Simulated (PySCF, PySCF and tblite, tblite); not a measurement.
# C₅H₁₀OSi: a path driven as ring inversion, and NMR exchange

How fast is ring inversion in C₅H₁₀OSi (`O=C1CCC[SiH2]C1`), and when do the exchanging lines merge?

Computed with tblite 0.8.0 (tight binding) and PySCF 2.14.0 (DFT, with response routines of our own); each step states its level. Atoms count from 0 throughout.

### 1 The starting structure

17 atoms, charge 0, multiplicity 1; geometry from: force field or distance geometry start.

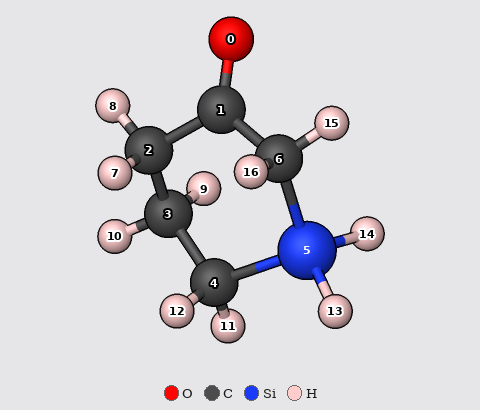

The starting geometry (oxygen red, carbon dark grey, silicon blue, hydrogen pink), atoms numbered.

### 2 GFN2-xTB relaxation, start minimum

What the job is given:

```
{"job": {"xc": "GFN2-xTB", "basis": "xTB", "kind": "relax"}, "charge": 0, "multiplicity": 1}
O     -1.494000     2.218700     0.638900
C     -0.962200     1.259400     0.096000
C      0.430500     1.381100    -0.524500
C      1.437300     0.440300     0.097700
C      1.103600    -1.046900    -0.132600
Si    -0.620800    -1.513700     0.471600
C     -1.680900    -0.066600    -0.032400
H      0.334800     1.216900    -1.601500
H      0.766400     2.414400    -0.389000
H      1.490900     0.624600     1.190000
H      2.428200     0.641800    -0.309800
H      1.847600    -1.682100     0.352200
H      1.154200    -1.251500    -1.204900
H     -1.072500    -2.784000    -0.143100
H     -0.588700    -1.636000     1.953800
H     -2.589700    -0.040600     0.598600
H     -1.991600    -0.163700    -1.070900
```

Started as:

```bash
OMP_NUM_THREADS=1 python ens_run.py task.json out
```

One launch serves the whole session.

Log:

```text
step      E/eV     max force
  0    -587.44400    1.286
  1    -587.48458    1.450
  2    -587.50253    0.396
  3    -587.50858    0.248
  4    -587.52064    0.209
  5    -587.52693    0.260
  6    -587.53319    0.235
  7    -587.53701    0.136
  8    -587.53997    0.134
  9    -587.54227    0.123
 10    -587.54463    0.127
 11    -587.54700    0.144
 12    -587.54944    0.188
 13    -587.55223    0.188
 14    -587.55588    0.189
 15    -587.56038    0.212
 16    -587.56469    0.145
 17    -587.56776    0.144
 18    -587.57009    0.112
 19    -587.57240    0.130
 20    -587.57469    0.143
 21    -587.57676    0.136
 22    -587.57835    0.102
 23    -587.57948    0.081
 24    -587.58036    0.088
 25    -587.58118    0.086
 26    -587.58213    0.071
 27    -587.58323    0.065
 28    -587.58428    0.086
 29    -587.58510    0.076
 30    -587.58577    0.066
 31    -587.58639    0.141
 32    -587.58703    0.075
 33    -587.58760    0.065
 34    -587.58798    0.042
 35    -587.58817    0.043
 36    -587.58849    0.036
 37    -587.58875    0.041
 38    -587.58900    0.037
 39    -587.58923    0.039
 40    -587.58950    0.046
 41    -587.58977    0.039
 42    -587.58998    0.031
 43    -587.59016    0.033
 44    -587.59036    0.035
 45    -587.59059    0.039
 46    -587.59079    0.034
 47    -587.59091    0.020
 48    -587.59097    0.019
 49    -587.59103    0.020
 50    -587.59111    0.024
 51    -587.59117    0.025
 52    -587.59123    0.018
 53    -587.59128    0.016
 54    -587.59134    0.020
 55    -587.59138    0.019
 56    -587.59141    0.012
 57    -587.59143    0.011
 58    -587.59144    0.012
 59    -587.59146    0.012
 60    -587.59146    0.006
 61    -587.59147    0.005
 62    -587.59147    0.007
 63    -587.59148    0.010
 64    -587.59149    0.014
 65    -587.59150    0.009
 66    -587.59151    0.006
 67    -587.59151    0.006
 68    -587.59152    0.009
 69    -587.59152    0.007
 70    -587.59153    0.004
 71    -587.59153    0.004
 72    -587.59153    0.006
 73    -587.59154    0.009
 74    -587.59154    0.009
 75    -587.59155    0.007
 76    -587.59156    0.008
 77    -587.59157    0.008
 78    -587.59158    0.012
 79    -587.59159    0.011
 80    -587.59160    0.006
 81    -587.59160    0.005
 82    -587.59161    0.006
 83    -587.59161    0.008
 84    -587.59162    0.006
 85    -587.59162    0.004
 86    -587.59162    0.004
 87    -587.59162    0.004
 88    -587.59162    0.002
```

The energy fell by 0.148 eV, and the atoms moved 0.17 Å (root mean square).

### 3 Relaxed scan, ring torsion 3 driven

What the job is given:

```
{"job": {"xc": "GFN2-xTB", "basis": "xTB", "coordinate": [["t", [3, 4, 5, 6], 1.0]], "kind": "drive"}, "charge": 0, "multiplicity": 1}
O     -1.291093     2.009477     1.035949
C     -0.940242     1.218280     0.192786
C      0.369650     1.361073    -0.553384
C      1.420363     0.442216     0.085560
C      1.109182    -1.037739    -0.136524
Si    -0.620358    -1.481543     0.521836
C     -1.689588    -0.030725    -0.122437
H      0.243791     1.096499    -1.604467
H      0.704951     2.397189    -0.481893
H      1.466730     0.654262     1.156254
H      2.398670     0.681967    -0.339933
H      1.879670    -1.639330     0.346446
H      1.174048    -1.256087    -1.204966
H     -1.110634    -2.743989    -0.038979
H     -0.637357    -1.513848     1.985893
H     -2.671119    -0.012298     0.346830
H     -1.813663    -0.133371    -1.198882
```

Log:

```text
point  coordinate     E/eV
  0     30.200     -587.56403
  1     15.400     -587.50816
  2      0.500     -587.44922
  3    -14.600     -587.40893
  4    -29.700     -587.39543
  5    -44.800     -587.41257
```

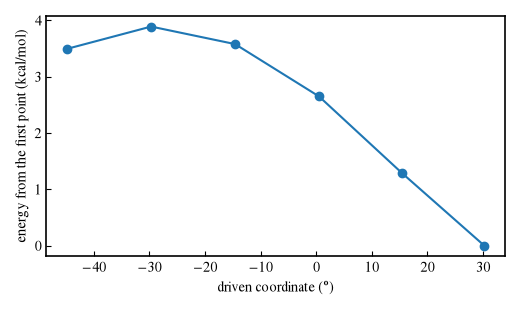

Energy along the scan.

### 4 Relaxed scan, ring torsion 0 driven

What the job is given:

```
{"job": {"xc": "GFN2-xTB", "basis": "xTB", "coordinate": [["t", [6, 1, 2, 3], 1.0]], "kind": "drive"}, "charge": 0, "multiplicity": 1}
O     -0.880902     1.965627     1.295370
C     -0.810365     1.191818     0.372789
C      0.260109     1.267632    -0.693420
C      1.472067     0.411114    -0.274435
C      1.093824    -0.857967     0.500262
Si    -0.608453    -1.545532     0.009008
C     -1.712548     0.008546     0.205391
H     -0.144873     0.891404    -1.633727
H      0.578916     2.301805    -0.829934
H      2.136671     1.018148     0.343567
H      2.022399     0.139744    -1.177556
H      1.043867    -0.614407     1.564484
H      1.889607    -1.594522     0.393050
H     -0.629709    -2.018045    -1.381615
H     -1.039788    -2.613909     0.912080
H     -2.396821    -0.058604     1.050022
H     -2.308576     0.150159    -0.695000
```

Log:

```text
point  coordinate     E/eV
  0    -72.800     -587.38502
  1    -58.000     -587.44153
  2    -44.900     -587.51358
  3    -31.600     -587.53822
  4    -18.300     -587.54067
  5     -5.000     -587.52351
  6      8.600     -587.50888
  7     21.900     -587.47943
  8     35.400     -587.44339
  9     48.900     -587.40213
 10     62.800     -587.38699
 11     76.200     -587.58854
```

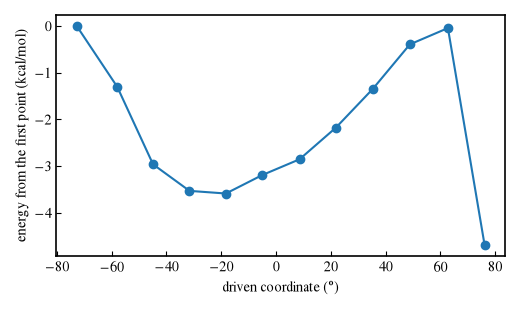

Energy along the scan.

### 5 Nudged elastic band, leg 1

What the job is given:

```
{"job": {"xc": "GFN2-xTB", "basis": "xTB", "kind": "neb"}, "charge": 0, "multiplicity": 1}
O     -1.291093     2.009477     1.035949
C     -0.940242     1.218280     0.192786
C      0.369650     1.361073    -0.553384
C      1.420363     0.442216     0.085560
C      1.109182    -1.037739    -0.136524
Si    -0.620358    -1.481543     0.521836
C     -1.689588    -0.030725    -0.122437
H      0.243791     1.096499    -1.604467
H      0.704951     2.397189    -0.481893
H      1.466730     0.654262     1.156254
H      2.398670     0.681967    -0.339933
H      1.879670    -1.639330     0.346446
H      1.174048    -1.256087    -1.204966
H     -1.110634    -2.743989    -0.038979
H     -0.637357    -1.513848     1.985893
H     -2.671119    -0.012298     0.346830
H     -1.813663    -0.133371    -1.198882
```

Log:

```text
image   E - E0 / eV
  0       0.0000
  1       0.0277
  2       0.0904
  3       0.1629
  4       0.1969
  5       0.1905
  6       0.1727
```

Hardware: 1 thread of Intel Xeon Platinum 8559C, shared host.

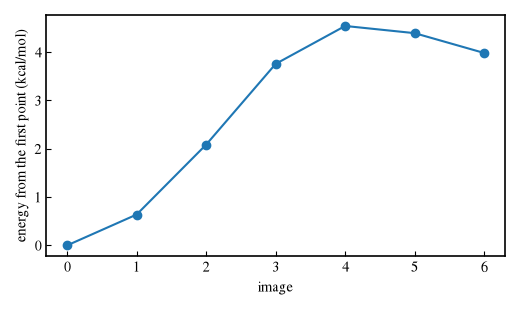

Energy along the band.

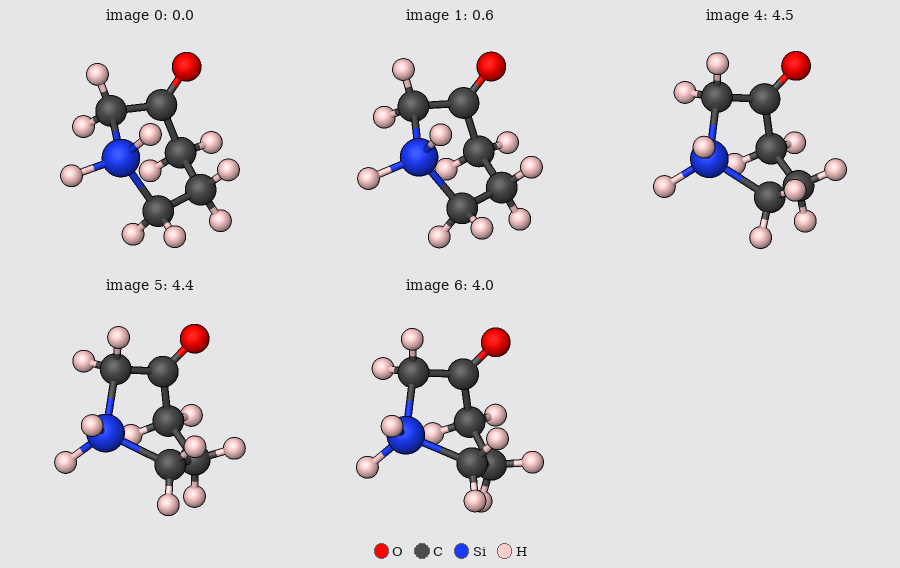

Images along the band, with energies in kcal/mol.

### 6 Saddle search, leg 1

What the job is given:

```
{"job": {"xc": "GFN2-xTB", "basis": "xTB", "kind": "saddle"}, "charge": 0, "multiplicity": 1}
O     -0.984653     2.126811     1.089390
C     -0.853438     1.251631     0.268795
C      0.278262     1.230687    -0.732222
C      1.463760     0.496848    -0.086519
C      1.166713    -0.959642     0.313348
Si    -0.640104    -1.528444     0.095906
C     -1.727898     0.040634     0.199669
H     -0.024953     0.720229    -1.647344
H      0.582932     2.252221    -0.965520
H      1.759866     1.065157     0.797300
H      2.302698     0.525066    -0.785259
H      1.432093    -1.097523     1.362197
H      1.822373    -1.630148    -0.242330
H     -0.831705    -2.190469    -1.202574
H     -1.003989    -2.446171     1.178194
H     -2.401910     0.021581     1.054909
H     -2.340047     0.121530    -0.697938
```

Log:

```text
step      E/eV     max force
  0    -587.39468   0.0396
  1    -587.39588   0.0336
  2    -587.39598   0.0166
  3    -587.39599   0.0017
lowest wavenumbers (cm-1): -101.6 74.4 155.2 283.7 380.6 418.8
```

Point group C1; 1 imaginary mode, 102i cm⁻¹, carried by C4, H11, H12, C3. Steps downhill from it reached both ends.

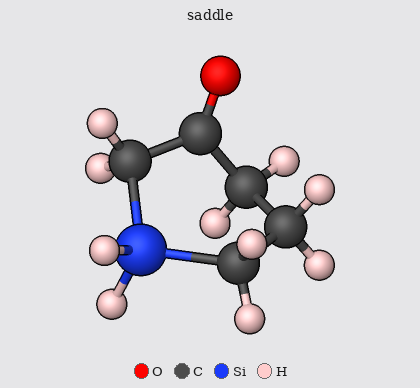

The saddle point.

### 7 Nudged elastic band, leg 2

What the job is given:

```
{"job": {"xc": "GFN2-xTB", "basis": "xTB", "kind": "neb"}, "charge": 0, "multiplicity": 1}
O     -0.880902     1.965627     1.295370
C     -0.810365     1.191818     0.372789
C      0.260109     1.267632    -0.693420
C      1.472067     0.411114    -0.274435
C      1.093824    -0.857967     0.500262
Si    -0.608453    -1.545532     0.009008
C     -1.712548     0.008546     0.205391
H     -0.144873     0.891404    -1.633727
H      0.578916     2.301805    -0.829934
H      2.136671     1.018148     0.343567
H      2.022399     0.139744    -1.177556
H      1.043867    -0.614407     1.564484
H      1.889607    -1.594522     0.393050
H     -0.629709    -2.018045    -1.381615
H     -1.039788    -2.613909     0.912080
H     -2.396821    -0.058604     1.050022
H     -2.308576     0.150159    -0.695000
```

Log:

```text
image   E - E0 / eV
  0       0.0000
  1       0.0156
  2       0.0200
  3      -0.0192
  4      -0.0773
  5      -0.1136
  6      -0.1235
```

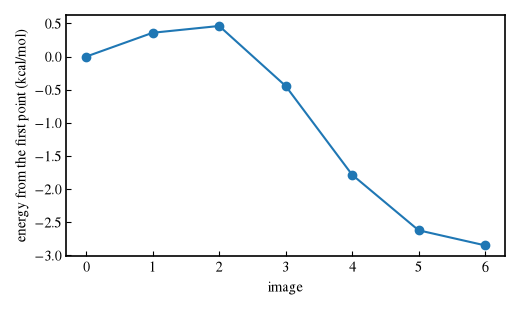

Energy along the band.

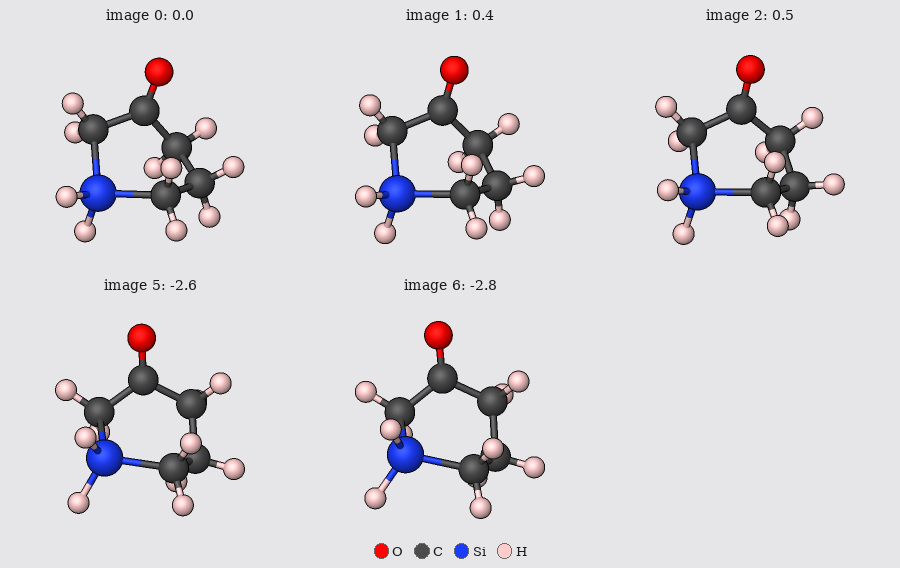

Images along the band, with energies in kcal/mol.

### 8 Saddle search, leg 2

What the job is given:

```
{"job": {"xc": "GFN2-xTB", "basis": "xTB", "kind": "saddle"}, "charge": 0, "multiplicity": 1}
O     -1.063644     1.848549     1.370930
C     -0.854822     1.147879     0.410285
C      0.307282     1.394615    -0.531930
C      1.416299     0.319017    -0.436540
C      1.101097    -0.812562     0.544299
Si    -0.575632    -1.596274     0.124107
C     -1.694698    -0.042235     0.070464
H     -0.086212     1.425626    -1.549294
H      0.722123     2.376264    -0.298163
H      2.348613     0.800435    -0.134104
H      1.584860    -0.113105    -1.425055
H      1.066375    -0.406232     1.557472
H      1.918319    -1.533664     0.523571
H     -0.537103    -2.224823    -1.203035
H     -1.023049    -2.553445     1.135744
H     -2.525307    -0.109217     0.771444
H     -2.104500     0.079172    -0.930196
```

Log:

```text
step      E/eV     max force
  0    -587.39890   0.0280
  1    -587.40223   0.2063
  2    -587.40071   0.0440
  3    -587.40192   0.0514
  4    -587.40281   0.0283
  5    -587.40296   0.0306
  6    -587.40300   0.0014
lowest wavenumbers (cm-1): -87.3 103.1 159.2 272.8 374.0 406.3
```

Point group C1; 1 imaginary mode, 87i cm⁻¹, carried by C3, C2, H9, C6. Steps downhill from it reached both ends.

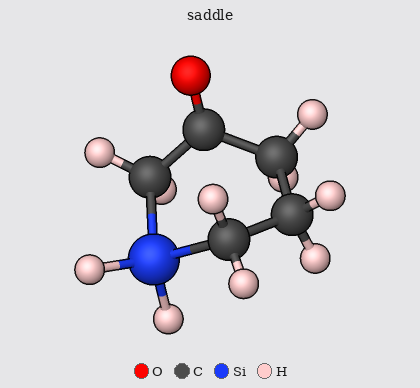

The saddle point.

### 9 Nudged elastic band, leg 3

What the job is given:

```
{"job": {"xc": "GFN2-xTB", "basis": "xTB", "kind": "neb"}, "charge": 0, "multiplicity": 1}
O     -1.638431     1.789068     1.106614
C     -1.037486     1.119960     0.298243
C      0.368835     1.489137    -0.136380
C      1.230116     0.330627    -0.634300
C      1.208184    -0.850514     0.339465
Si    -0.556703    -1.560195     0.459855
C     -1.588039    -0.131331    -0.289821
H      0.273921     2.244543    -0.922740
H      0.849729     1.979563     0.714122
H      2.254836     0.692163    -0.757536
H      0.887513    -0.000068    -1.617217
H      1.552723    -0.506642     1.316147
H      1.922392    -1.604311     0.007903
H     -0.733026    -2.746821    -0.384743
H     -0.950079    -1.829381     1.842486
H     -2.647400    -0.218266    -0.059780
H     -1.457893    -0.131449    -1.370114
```

Log:

```text
image   E - E0 / eV
  0       0.0000
  1       0.0327
  2       0.0976
  3       0.1610
  4       0.1181
  5       0.0263
  6      -0.0492
```

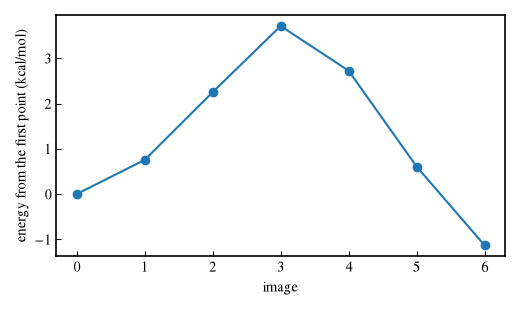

Energy along the band.

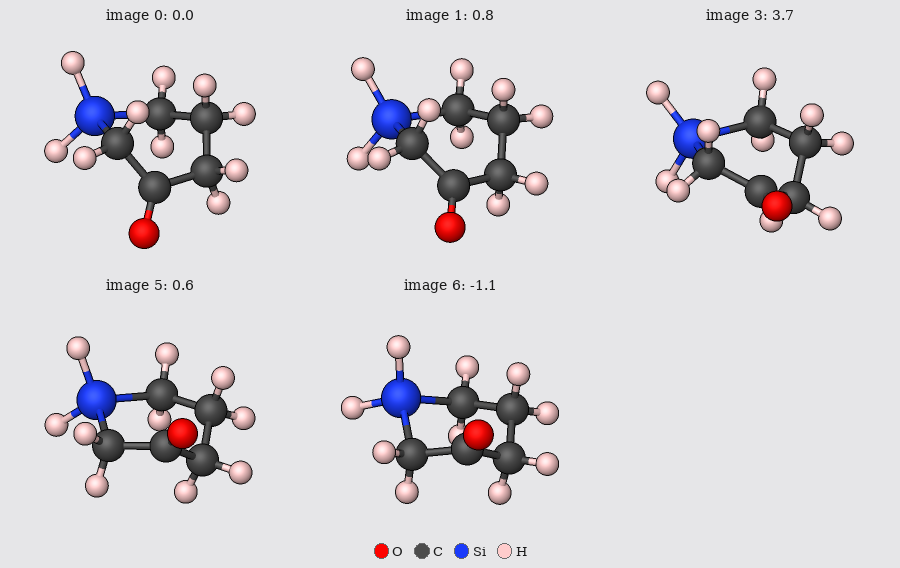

Images along the band, with energies in kcal/mol.

### 10 Saddle search, leg 3

What the job is given:

```
{"job": {"xc": "GFN2-xTB", "basis": "xTB", "kind": "saddle"}, "charge": 0, "multiplicity": 1}
O     -1.713537     2.084920    -0.801193
C     -1.084544     1.197892    -0.279237
C      0.319482     1.400519     0.234061
C      1.262630     0.475025    -0.547155
C      1.300237    -0.928696     0.055043
Si    -0.445762    -1.489562     0.579244
C     -1.636685    -0.203949    -0.157071
H      0.595923     2.447605     0.098018
H      0.363497     1.159728     1.298277
H      2.266361     0.905318    -0.559514
H      0.920537     0.424534    -1.583868
H      1.961032    -0.924548     0.923130
H      1.745313    -1.618449    -0.662016
H     -0.768613    -2.827113     0.075980
H     -0.559898    -1.471738     2.044779
H     -2.551019    -0.133160     0.435063
H     -1.974953    -0.498325    -1.153542
```

Log:

```text
step      E/eV     max force
  0    -587.38142   0.0301
  1    -587.38841   0.0558
  2    -587.39054   0.0926
  3    -587.39139   0.1377
  4    -587.39233   0.3241
  5    -587.39186   0.1355
  6    -587.39212   0.0088
  7    -587.39213   0.0017
lowest wavenumbers (cm-1): -97.3 58.1 222.2 284.4 365.2 429.5
```

Point group C1; 1 imaginary mode, 97i cm⁻¹, carried by C6, O0, H15, H16. Steps downhill from it reached both ends.

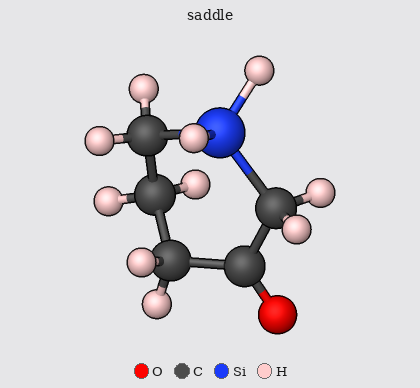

The saddle point.

### 11 Shieldings, start: B3LYP/pcSseg-1

What the job is given:

```
{"job": {"kind": "nmr", "xc": "B3LYP", "basis": "pcSseg-1", "pop": false}, "charge": 0, "multiplicity": 1}
O     -1.291093     2.009477     1.035949
C     -0.940242     1.218280     0.192786
C      0.369650     1.361073    -0.553384
C      1.420363     0.442216     0.085560
C      1.109182    -1.037739    -0.136524
Si    -0.620358    -1.481543     0.521836
C     -1.689588    -0.030725    -0.122437
H      0.243791     1.096499    -1.604467
H      0.704951     2.397189    -0.481893
H      1.466730     0.654262     1.156254
H      2.398670     0.681967    -0.339933
H      1.879670    -1.639330     0.346446
H      1.174048    -1.256087    -1.204966
H     -1.110634    -2.743989    -0.038979
H     -0.637357    -1.513848     1.985893
H     -2.671119    -0.012298     0.346830
H     -1.813663    -0.133371    -1.198882
```

Log:

```text
coarse grid: 14344 points
cycle   1  E = -561.0343650489  dE =  8.287e-01  |g| = 8.959e-01  |ddm| = 3.683e+00
cycle   2  E = -560.5361439628  dE =  4.982e-01  |g| = 1.804e+00  |ddm| = 3.067e+00
cycle   3  E = -561.1841226293  dE = -6.480e-01  |g| = 2.668e-01  |ddm| = 2.516e+00
cycle   4  E = -561.1991983828  dE = -1.508e-02  |g| = 8.362e-02  |ddm| = 2.759e-01
cycle   5  E = -561.2008395403  dE = -1.641e-03  |g| = 1.494e-02  |ddm| = 8.251e-02
cycle   6  E = -561.2008867445  dE = -4.720e-05  |g| = 5.528e-03  |ddm| = 1.765e-02
cycle   7  E = -561.2008935866  dE = -6.842e-06  |g| = 1.324e-03  |ddm| = 5.371e-03
final grid: 132896 points
cycle   8  E = -561.2647174605  dE = -3.030e-05  |g| = 8.381e-03  |ddm| = 2.714e-02
cycle   9  E = -561.2646763666  dE =  4.109e-05  |g| = 1.662e-02  |ddm| = 1.849e-02
cycle  10  E = -561.2647320594  dE = -5.569e-05  |g| = 2.140e-03  |ddm| = 1.349e-02
cycle  11  E = -561.2647329691  dE = -9.098e-07  |g| = 2.042e-04  |ddm| = 1.942e-03
cycle  12  E = -561.2647329783  dE = -9.175e-09  |g| = 7.445e-05  |ddm| = 2.983e-04
cycle  13  E = -561.2647329795  dE = -1.172e-09  |g| = 2.589e-05  |ddm| = 8.734e-05
cycle  14  E = -561.2647329797  dE = -1.628e-10  |g| = 4.497e-06  |ddm| = 2.496e-05
converged SCF energy = -561.2647329797

GIAO shielding tensors (ppm)
atom      isotropic    diamagn.    paramagn.     s11        s22        s33       span
  0 O     -324.906     399.107    -724.013   -879.607   -398.953    303.841   1183.449
  1 C      -32.029     249.168    -281.197   -117.602    -78.576    100.090    217.692
  2 C      132.437     252.403    -119.966    117.843    126.577    152.890     35.047
  3 C      148.483     247.495     -99.012    132.269    153.383    159.798     27.529
  4 C      168.436     251.184     -82.748    153.488    173.008    178.813     25.325
  5 Si     365.878     879.665    -513.788    322.759    366.266    408.608     85.849
  6 C      146.633     256.276    -109.643    120.939    131.471    187.489     66.549
  7 H       29.595      32.525      -2.930     27.044     29.018     32.723      5.679
  8 H       29.587      30.701      -1.115     26.329     27.686     34.746      8.417
  9 H       29.964      31.607      -1.643     26.415     28.587     34.889      8.474
 10 H       29.406      30.048      -0.642     23.765     28.250     36.202     12.437
 11 H       30.794      29.820       0.974     26.426     28.236     37.721     11.295
 12 H       30.913      31.479      -0.566     27.196     28.980     36.561      9.365
 13 H       27.279      28.799      -1.520     24.152     24.969     32.716      8.564
 14 H       27.610      29.317      -1.706     24.403     25.654     32.774      8.371
 15 H       29.782      30.189      -0.406     26.651     27.493     35.204      8.552
 16 H       29.536      31.663      -2.128     26.650     28.653     33.304      6.653
```

Run time: 22 s. Hardware: 1 thread of Intel Xeon Platinum 8559C, shared host; peak memory 0.82 GiB.

This run: HOMO -6.74 eV, LUMO -0.70 eV; dipole 3.26 D.

[end of part 1 of 3]
